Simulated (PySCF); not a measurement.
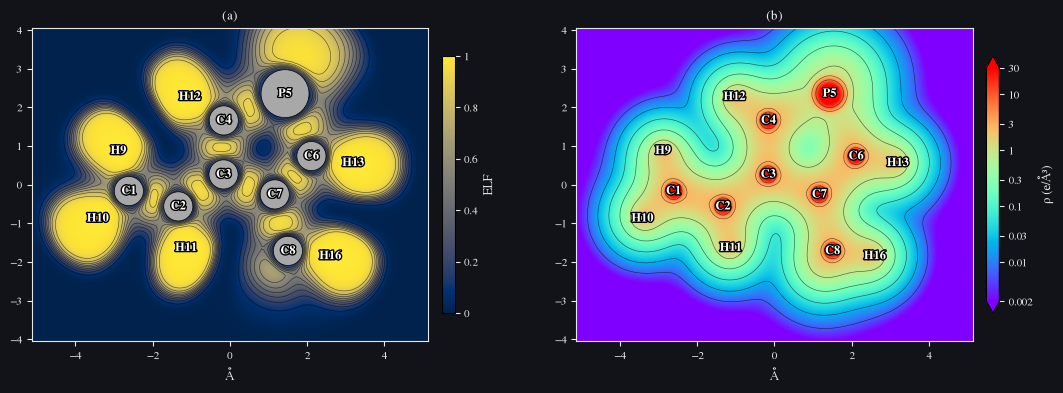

Figure 1: C7H8P (SMILES C=Cc1c[p-]cc1C) (charge −1). (a) electron localisation function; (b) electron density on the plane of atoms C2, C1 and H9. Grey discs cover the atomic cores in the ELF map.

Geometry: GFN2-xTB.

Level of theory: PBE0/pcSseg-1, SCF density, gas phase, non-relativistic (PySCF).

```yaml
atoms:
  - { symbol: C, position_ang: [2.6867, -0.0140, 0.2488] }
  - { symbol: C, position_ang: [1.3996, -0.3816, 0.2518] }
  - { symbol: C, position_ang: [0.2606, 0.4243, -0.0747] }
  - { symbol: C, position_ang: [0.2986, 1.7742, -0.4319] }
  - { symbol: P, position_ang: [-1.2556, 2.4498, -0.7785] }
  - { symbol: C, position_ang: [-1.9850, 0.8916, -0.4394] }
  - { symbol: C, position_ang: [-1.0728, -0.0692, -0.0827] }
  - { symbol: C, position_ang: [-1.4581, -1.4812, 0.2534] }
  - { symbol: H, position_ang: [2.9995, 0.9827, -0.0137] }
  - { symbol: H, position_ang: [3.4766, -0.7036, 0.5107] }
  - { symbol: H, position_ang: [1.1757, -1.4098, 0.5271] }
  - { symbol: H, position_ang: [1.2026, 2.3626, -0.4907] }
  - { symbol: H, position_ang: [-3.0521, 0.7237, -0.5128] }
  - { symbol: H, position_ang: [-1.1676, -1.7397, 1.2756] }
  - { symbol: H, position_ang: [-0.9781, -2.1958, -0.4210] }
  - { symbol: H, position_ang: [-2.5381, -1.6049, 0.1665] }
```

> Interpret the plot.

The plane passes through C, P and H nuclei. C–C (1.34 Å): the density is about 2.2 e/Å³ at the midpoint; the ELF peaks at about 0.95 between the atoms (a short, multiple covalent bond). C–P (1.73 Å): ρ is about 1.3 e/Å³ halfway; the ELF peaks at about 0.95 between the atoms, as expected for a covalent bond. C–H (1.08 Å): ρ is about 2 e/Å³ halfway; the ELF climbs to about 1 towards the hydrogen, as it does in any bond to H: an ordinary covalent bond to hydrogen. C–C (1.40 Å): ρ at the midpoint is about 2 e/Å³; the ELF peaks at about 0.95 between the atoms; a covalent bond. C–C (1.50 Å): ρ is about 1.7 e/Å³ halfway; the ELF peaks at about 0.95 between the atoms, as expected for a shared electron pair. The ELF also peaks beside P5, away from the bonds: lone-pair regions.

Cost: the PBE0/pcSseg-1 NMR shielding run behind this (16 atoms in its input) took 28 s of wall time on one thread of Arm Neoverse V2, with a peak memory of 0.88 GiB. The host was shared with other jobs, which can slow a run.
